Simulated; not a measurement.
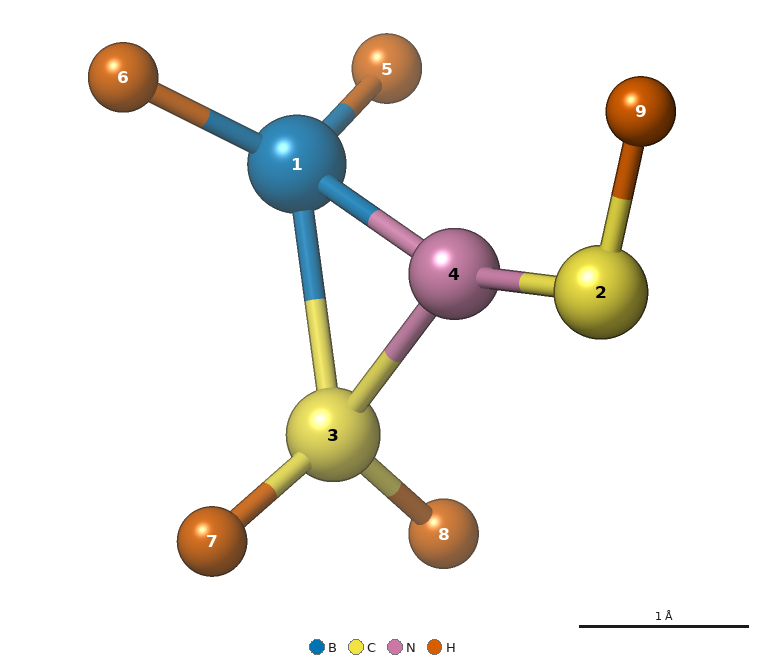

Orthographic view. Atoms fade into the background with distance from the viewer. The species has charge −1 and is a spin singlet. Computed geometry: PBE-D4/def2-SVPD optimisation. No frequency run is at hand to confirm it as a minimum.

Give the geometry as a Z-matrix, atoms in numerical order, with these reference atoms: 2 to 1; 3 to 1, 2; 4 to 2, 3, 1; 5 to 1, 4, 2; 6 to 1, 5, 4; 7 to 3, 4, 2; 8 to 3, 7, 4; 9 to 2, 4, 3.

```
B  
C    1   2.788
C    1   1.629   2    64.3
N    2   1.304   3    24.2   1     0.0
H    1   1.234   4   116.7   2    72.1
H    1   1.234   5   116.6   4   144.3
H    3   1.107   4   113.9   2    65.6
H    3   1.107   7   112.7   4   131.6
H    2   1.139   4   104.9   3   180.0
```

The run behind this (9 atoms in its input) took 4.9 s of wall time on 2 threads of Intel Xeon 6975P-C. The host was shared, so the time is rough. The program was a development build.
